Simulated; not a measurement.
# C4H10BF: molecular dynamics, part 2 of 2

Purpose: to follow the molecule's vibrations and see whether its bonds hold. The start is relaxed first. Runs: 168 steps of 0.5 fs at constant energy, with velocities drawn for 2000 K; 227 steps of 0.5 fs at constant energy (fourth-order Milne integrator), with velocities drawn for 300 K. SMILES of the start: CB(C)C(C)F.

UKS PBE0-D4/STO-3G. The steps go on from the part before.

### 7 Run 2

227 steps of 0.5 fs at constant energy (fourth-order milne integrator), with velocities drawn for 300 K, from the relaxed start.

File input.yaml:

```yaml
crystal:
  periodic: [false, false, false]
  atoms:
    - { symbol: C, position_ang: [-0.093542, -1.076495, 1.617141] }
    - { symbol: B, position_ang: [0.384276, -0.250328, 0.370675] }
    - { symbol: C, position_ang: [1.478929, -0.807868, -0.60972] }
    - { symbol: C, position_ang: [-0.287985, 1.171513, 0.080527] }
    - { symbol: C, position_ang: [-1.219234, 1.045871, -1.179454] }
    - { symbol: F, position_ang: [-1.025724, 1.687053, 1.166491] }
    - { symbol: H, position_ang: [-1.029522, -1.588994, 1.341868] }
    - { symbol: H, position_ang: [0.614572, -1.846784, 1.941396] }
    - { symbol: H, position_ang: [-0.340091, -0.425858, 2.465445] }
    - { symbol: H, position_ang: [1.614481, -0.215075, -1.520782] }
    - { symbol: H, position_ang: [1.265977, -1.847029, -0.89413] }
    - { symbol: H, position_ang: [2.443592, -0.832402, -0.079881] }
    - { symbol: H, position_ang: [0.509744, 1.90496, -0.19632] }
    - { symbol: H, position_ang: [-0.635067, 0.73547, -2.055081] }
    - { symbol: H, position_ang: [-2.014899, 0.308897, -1.00746] }
    - { symbol: H, position_ang: [-1.688507, 2.014568, -1.396518] }
magnetization:
  spin_polarized: true
basis:
  gaussian: { orbitals: STO-3G }
hamiltonian:
  xc: pbe0
  dispersion: d4
md:
  timestep: 0.5
  n_steps: 227
  ensemble: nve_milne
  temperature: 300.0
  initial_velocities: maxwell_boltzmann
  seed: 703662
```

The run is started by

```bash
$ dft run input.yaml --threads 1 --pin off --max-ram 2048MiB --backend cpu --events-out ev --progress --plain --runs-dir out
```

What it wrote, cut to the lines that bear on the results:

```text
Warning: RAYON_NUM_THREADS=1 ignored (pool sized by the plan → 1); use --threads N
[...]
Functional definition: PBE0
[...]
612 factors; integrals over basis functions are off by at most 1.9e-5 eV
[...]
mean field -7597.81595353 eV, -279.2145863076 hartree, gradient 1.7e-5 eV, S^2 0.000000; 0 other end points of the search recorded, 0 dependent functions left out
[...]
reference -7597.81597436 eV, -279.2145870730 hartree; 24, 24 occupied and 16, 16 virtual orbitals, 612 factors
md step     0: t =     0.00 fs  T =   300.0 K  F+E_penalty+E_count = -7598.06655491 eV  E_kin = 0.542892 eV  conserved = -7597.52366291 eV  (23 SCF iters)
[...]
md step    17: t =     8.50 fs  T =   163.3 K  F+E_penalty+E_count = -7597.81925800 eV  E_kin = 0.295588 eV  conserved = -7597.52366991 eV  (22 SCF iters, 3 dispersion substeps)
[...]
md step    34: t =    17.00 fs  T =   102.6 K  F+E_penalty+E_count = -7597.70946177 eV  E_kin = 0.185747 eV  conserved = -7597.52371457 eV  (21 SCF iters, 3 dispersion substeps)
[...]
md step    51: t =    25.50 fs  T =   125.9 K  F+E_penalty+E_count = -7597.75154402 eV  E_kin = 0.227904 eV  conserved = -7597.52364015 eV  (22 SCF iters, 3 dispersion substeps)
[...]
md step    66: t =    33.00 fs  T =   170.4 K  F+E_penalty+E_count = -7597.83194946 eV  E_kin = 0.308367 eV  conserved = -7597.52358270 eV  (22 SCF iters, 3 dispersion substeps)
md step    67: t =    33.50 fs  T =   168.0 K  F+E_penalty+E_count = -7597.82792324 eV  E_kin = 0.304044 eV  conserved = -7597.52387902 eV  (27 SCF iters, 3 dispersion substeps)
```

### 8 More of the same log: dynamics from the start

The log, continued, cut to the lines that bear on the results:

```text
md step    68: t =    34.00 fs  T =   150.5 K  F+E_penalty+E_count = -7597.79597800 eV  E_kin = 0.272338 eV  conserved = -7597.52363968 eV  (26 SCF iters, 3 dispersion substeps)
[...]
md step    90: t =    45.00 fs  T =   106.3 K  F+E_penalty+E_count = -7597.71614584 eV  E_kin = 0.192443 eV  conserved = -7597.52370246 eV  (22 SCF iters, 3 dispersion substeps)
[...]
md step   112: t =    56.00 fs  T =   141.2 K  F+E_penalty+E_count = -7597.77907508 eV  E_kin = 0.255439 eV  conserved = -7597.52363633 eV  (22 SCF iters, 3 dispersion substeps)
[...]
md step   134: t =    67.00 fs  T =   194.4 K  F+E_penalty+E_count = -7597.87566512 eV  E_kin = 0.351822 eV  conserved = -7597.52384313 eV  (26 SCF iters, 3 dispersion substeps)
[...]
md step   156: t =    78.00 fs  T =   104.4 K  F+E_penalty+E_count = -7597.71272595 eV  E_kin = 0.189012 eV  conserved = -7597.52371365 eV  (22 SCF iters, 3 dispersion substeps)
md step   157: t =    78.50 fs  T =   111.7 K  F+E_penalty+E_count = -7597.72579896 eV  E_kin = 0.202087 eV  conserved = -7597.52371239 eV  (22 SCF iters, 3 dispersion substeps)
md step   158: t =    79.00 fs  T =   135.7 K  F+E_penalty+E_count = -7597.76933561 eV  E_kin = 0.245618 eV  conserved = -7597.52371721 eV  (22 SCF iters, 3 dispersion substeps)
```

### 9 The output, continued: dynamics from the start

Output, continued, cut to the lines that bear on the results:

```text
md step   159: t =    79.50 fs  T =   166.0 K  F+E_penalty+E_count = -7597.82425918 eV  E_kin = 0.300470 eV  conserved = -7597.52378869 eV  (22 SCF iters, 3 dispersion substeps)
[...]
md step   176: t =    88.00 fs  T =   118.3 K  F+E_penalty+E_count = -7597.73793198 eV  E_kin = 0.214171 eV  conserved = -7597.52376141 eV  (21 SCF iters, 3 dispersion substeps)
[...]
md step   193: t =    96.50 fs  T =   134.2 K  F+E_penalty+E_count = -7597.76667465 eV  E_kin = 0.242932 eV  conserved = -7597.52374270 eV  (21 SCF iters, 3 dispersion substeps)
[...]
md step   210: t =   105.00 fs  T =   162.6 K  F+E_penalty+E_count = -7597.81772924 eV  E_kin = 0.294163 eV  conserved = -7597.52356631 eV  (24 SCF iters, 3 dispersion substeps)
[...]
Atom 6 at    -1.029882    -1.746612     1.174893 Å, force    -1.575118    -0.696618    -0.535967 eV/Å
Atom 7 at     0.530094    -1.919901     1.883050 Å, force     0.014749     0.083567    -0.045158 eV/Å
Atom 8 at    -0.501076    -0.559997     2.365311 Å, force    -0.334110    -0.113257     0.047916 eV/Å
Atom 9 at     1.133717    -0.968237    -1.537657 Å, force    -0.034756    -0.186243    -0.190711 eV/Å
Atom 10 at     2.056502    -1.661873    -0.189846 Å, force     0.039334     0.104175    -0.060403 eV/Å
Atom 11 at     2.308499     0.036877    -0.733382 Å, force    -0.166052    -0.205750     0.230569 eV/Å
Atom 12 at     0.536219     1.803464    -0.215519 Å, force    -0.306343    -0.096916    -0.309525 eV/Å
Atom 13 at    -0.755752     0.553597    -1.980876 Å, force     0.138429     0.388143     0.170795 eV/Å
Atom 14 at    -2.153576     0.387806    -0.984538 Å, force    -0.119758     0.469884     0.524387 eV/Å
Atom 15 at    -1.569753     2.064267    -1.466293 Å, force    -0.133357    -0.817666     0.310609 eV/Å
Dipole moment:     0.078211    -0.142789    -0.199653 e Å
```

Wall time 18 min (1 thread of Arm Neoverse V1, shared host); peak memory 0.15 GiB.

### 10 The trajectory

The trajectory, every 9 steps (energies from step 0):

| time (fs) | T (K) | potential energy change (meV/atom) | total energy change (meV/atom) |
| --- | --- | --- | --- |
| 0.0 | 300 | 0.0 | 0.00 |
| 4.5 | 206 | 10.6 | 0.01 |
| 9.0 | 200 | 11.3 | -0.01 |
| 13.5 | 173 | 14.3 | 0.01 |
| 18.0 | 176 | 14.0 | -0.01 |
| 22.5 | 187 | 12.8 | 0.00 |
| 27.0 | 130 | 19.2 | -0.01 |
| 31.5 | 110 | 21.5 | 0.00 |
| 36.0 | 95 | 23.2 | 0.00 |
| 40.5 | 117 | 20.7 | -0.01 |
| 45.0 | 106 | 21.9 | 0.00 |
| 49.5 | 117 | 20.7 | -0.01 |
| 54.0 | 80 | 24.8 | 0.00 |
| 58.5 | 105 | 22.1 | 0.00 |
| 63.0 | 126 | 19.7 | -0.01 |
| 67.5 | 168 | 14.9 | 0.00 |
| 72.0 | 154 | 16.5 | -0.01 |
| 76.5 | 169 | 14.8 | 0.00 |
| 81.0 | 178 | 13.8 | -0.01 |
| 85.5 | 182 | 13.3 | 0.01 |
| 90.0 | 222 | 8.9 | -0.01 |
| 94.5 | 202 | 11.1 | 0.01 |
| 99.0 | 201 | 11.2 | -0.01 |
| 103.5 | 159 | 16.0 | 0.00 |
| 108.0 | 141 | 18.0 | -0.01 |
| 112.5 | 142 | 17.8 | 0.00 |
| 113.5 | 181 | 13.5 | 0.00 |

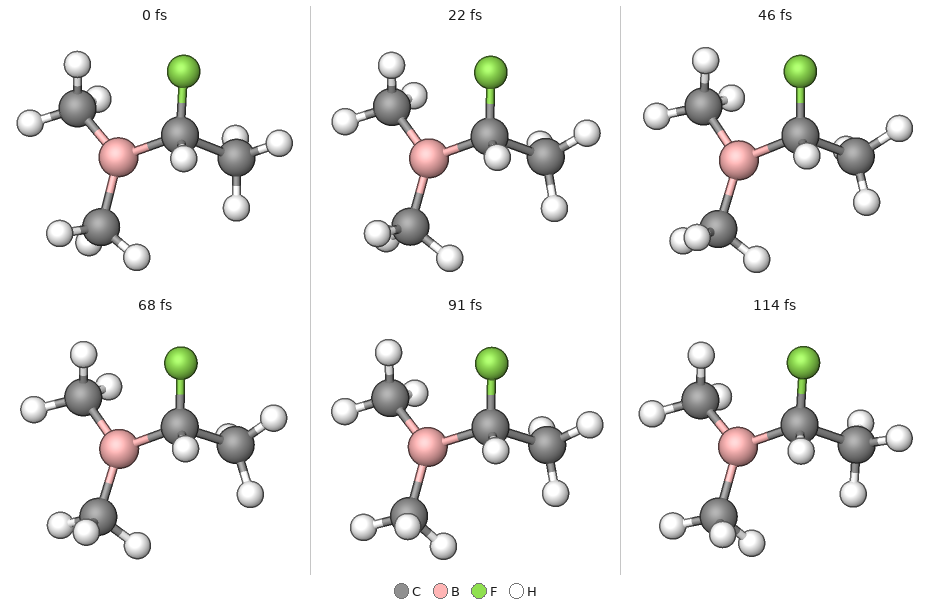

Six frames of the run, seen from a chosen angle. Sticks join atoms within a bonding distance in each frame.

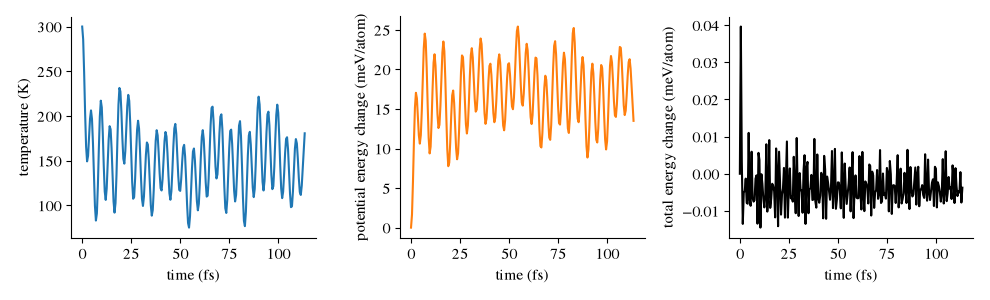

Traces against time; each panel has its own scale.

### 11 Positions and forces

Extended XYZ, with forces in eV/Å:

```xyz
16
time_fs=19.0 T=231 dE=0.1242
C    -0.149   -1.012    1.581    0.075   -1.240    0.438
B     0.412   -0.234    0.346   -1.410    0.668    0.992
C     1.465   -0.807   -0.587    0.822   -0.134   -0.632
C    -0.264    1.185    0.075    0.441   -0.619   -0.665
C    -1.232    1.021   -1.162    0.364    0.201    0.248
F    -0.988    1.634    1.174   -0.459    0.523    0.628
H    -1.101   -1.491    1.254    0.327    0.335    0.156
H     0.499   -1.857    1.902   -0.296    0.520   -0.105
H    -0.390   -0.393    2.464    0.067   -0.040   -0.445
H     1.478   -0.335   -1.576    0.121   -0.196    0.011
H     1.399   -1.894   -0.667    0.150   -0.131   -0.166
H     2.421   -0.571   -0.091    0.195   -0.138   -0.164
H     0.512    1.932   -0.208   -0.049    0.186   -0.089
H    -0.661    0.913   -2.091    0.005    0.010   -0.002
H    -1.891    0.156   -1.045   -0.105   -0.080    0.025
H    -1.842    1.926   -1.212   -0.246    0.135   -0.228
16
time_fs=38.0 T=184 dE=0.2099
C    -0.214   -1.016    1.582    0.188   -0.658    0.499
B     0.406   -0.249    0.331   -0.103    0.595    0.276
C     1.559   -0.839   -0.608   -0.928    0.331    0.068
C    -0.284    1.231    0.061    0.855   -2.096    0.140
C    -1.250    1.018   -1.161    0.460    0.148    0.365
F    -0.978    1.643    1.212   -0.087    0.418   -0.214
H    -1.202   -1.475    1.318    0.621    0.512    0.064
H     0.407   -1.863    1.981   -0.409    0.830   -0.439
H    -0.405   -0.294    2.416    0.041   -0.536   -0.676
H     1.373   -0.551   -1.654    0.116   -0.097    0.080
H     1.595   -1.930   -0.544    0.140   -0.095   -0.047
H     2.555   -0.449   -0.351   -0.108    0.062    0.188
H     0.498    1.959   -0.236   -0.067    0.422    0.041
H    -0.673    1.020   -2.093   -0.042    0.090   -0.051
H    -1.766    0.059   -1.079   -0.319   -0.101   -0.030
H    -1.975    1.830   -1.163   -0.357    0.175   -0.262
16
time_fs=57.0 T=164 dE=0.2467
C    -0.196   -1.001    1.525   -0.559   -1.628    1.935
B     0.407   -0.255    0.354    0.222    0.049   -1.290
C     1.525   -0.828   -0.587    0.439    0.635    0.122
C    -0.269    1.147    0.086   -0.201    0.369   -0.555
C    -1.267    1.015   -1.143    1.004    0.023    0.264
F    -0.968    1.672    1.202    0.334   -0.116   -0.353
H    -1.169   -1.393    1.132    0.416    0.277    0.383
H     0.358   -1.896    1.923   -0.450    1.014   -0.366
H    -0.439   -0.286    2.348    0.008   -0.676   -0.441
H     1.389   -0.705   -1.673   -0.313   -0.038    0.229
H     1.809   -1.856   -0.362   -0.063   -0.226   -0.069
H     2.402   -0.200   -0.352    0.168   -0.131   -0.035
H     0.508    1.865   -0.271   -0.119    0.296    0.266
H    -0.683    1.084   -2.070   -0.140    0.095   -0.029
H    -1.811    0.067   -1.167   -0.292   -0.035    0.211
H    -1.945    1.864   -1.065   -0.454    0.090   -0.272
16
time_fs=75.5 T=183 dE=0.2113
C    -0.235   -1.099    1.565    0.920    0.066    0.486
B     0.373   -0.253    0.360    0.826   -0.173    0.051
C     1.561   -0.783   -0.555   -0.529   -0.222   -0.134
C    -0.247    1.188    0.042   -0.399    0.472    0.165
C    -1.280    1.046   -1.136    0.074   -0.449    0.187
F    -0.944    1.674    1.169   -0.097    0.239    0.241
H    -1.173   -1.595    1.295   -0.335    0.214   -0.137
H     0.438   -1.925    1.892   -0.285    0.648   -0.187
H    -0.431   -0.430    2.440   -0.033   -0.534   -0.668
H     1.181   -0.766   -1.584   -0.067   -0.156   -0.226
H     1.858   -1.817   -0.333    0.083    0.182    0.029
H     2.459   -0.150   -0.606   -0.165    0.076    0.440
H     0.486    1.975   -0.277    0.131   -0.399    0.099
H    -0.763    0.947   -2.090    0.223    0.376   -0.341
H    -1.806    0.092   -1.007   -0.651    0.257    0.039
H    -1.977    1.913   -1.148    0.302   -0.597   -0.043
16
time_fs=94.5 T=202 dE=0.1778
C    -0.196   -1.146    1.555    0.703    0.272    0.347
B     0.380   -0.267    0.377   -0.112   -0.314    0.388
C     1.524   -0.769   -0.545    0.789    0.333   -0.097
C    -0.267    1.151    0.053   -0.394    0.943    0.203
C    -1.285    1.042   -1.149   -0.055    0.090   -0.075
F    -0.932    1.727    1.167   -0.196   -0.281   -0.008
H    -1.077   -1.600    1.122   -1.031   -0.258   -0.164
H     0.417   -2.003    1.880    0.157    0.473   -0.142
H    -0.507   -0.564    2.441   -0.019   -0.162   -0.373
H     1.222   -0.871   -1.591   -0.252   -0.179   -0.147
H     2.003   -1.695   -0.209   -0.029    0.025   -0.130
H     2.279    0.037   -0.572    0.100   -0.289    0.066
H     0.477    1.931   -0.258    0.240   -0.534   -0.187
H    -0.788    0.780   -2.094    0.306    0.326    0.078
H    -2.007    0.227   -0.991   -0.269    0.411    0.273
H    -1.786    2.034   -1.257    0.060   -0.856   -0.035
16
time_fs=113.5 T=181 dE=0.2159
C    -0.199   -1.185    1.518    1.790    0.597    1.010
B     0.363   -0.282    0.380    0.224   -0.333   -0.267
C     1.559   -0.754   -0.550   -0.220    0.345    0.111
C    -0.314    1.130    0.084    0.843    0.805    0.150
C    -1.278    1.038   -1.134    0.141    0.062   -1.340
F    -0.935    1.782    1.170   -0.301   -0.406    0.194
H    -1.030   -1.747    1.175   -1.575   -0.697   -0.536
H     0.530   -1.920    1.883    0.015    0.084   -0.045
H    -0.501   -0.560    2.365   -0.334   -0.113    0.048
H     1.134   -0.968   -1.538   -0.035   -0.186   -0.191
H     2.057   -1.662   -0.190    0.039    0.104   -0.060
H     2.308    0.037   -0.733   -0.166   -0.206    0.231
H     0.536    1.804   -0.215   -0.306   -0.097   -0.309
H    -0.756    0.554   -1.981    0.138    0.388    0.171
H    -2.154    0.388   -0.985   -0.120    0.470    0.524
H    -1.570    2.064   -1.466   -0.133   -0.818    0.311
```

Reading of run 2. The temperature starts at 300 K and averages 150 K in the second half, where it ranges from 77 to 222 K; a mean near half the start is what vibrations about a minimum give, since they share energy equally between motion and strain. The total energy strays from its start by at most 0.04 meV/atom, 0.2 % of the mean kinetic energy, so a step of 0.5 fs is short enough over this time. No bond forms or breaks.

### 12 Results

This closing draws on all 2 parts.

| quantity | value |
| --- | --- |
| relaxation of the start | 13 moves, 0.669 eV lower |
| run 1: length | 168 steps of 0.5 fs |
| run 1: temperature, first and last step | 2000 and 904 K |
| run 1: temperature, second half | mean 1071 K, from 790 to 1310 K |
| run 1: potential energy, second half | +106 meV/atom from this run's first step |
| run 1: largest change of the total energy | 1.89 meV/atom |
| run 1: bonds formed or broken | 0 |
| run 2: length | 227 steps of 0.5 fs |
| run 2: temperature, first and last step | 300 and 181 K |
| run 2: temperature, second half | mean 150 K, from 77 to 222 K |
| run 2: potential energy, second half | +17 meV/atom from this run's first step |
| run 2: largest change of the total energy | 0.04 meV/atom |
| run 2: bonds formed or broken | 0 |

**Reading.** Mean temperatures of the second halves: 1071 K, 150 K. No bond formed or broke in any run. A run of 114 fs with 16 atoms shows the motion but fixes no equilibrium value. The nuclei move classically, without zero-point motion, which matters most for hydrogen. The basis is very small, so the numbers are rough.
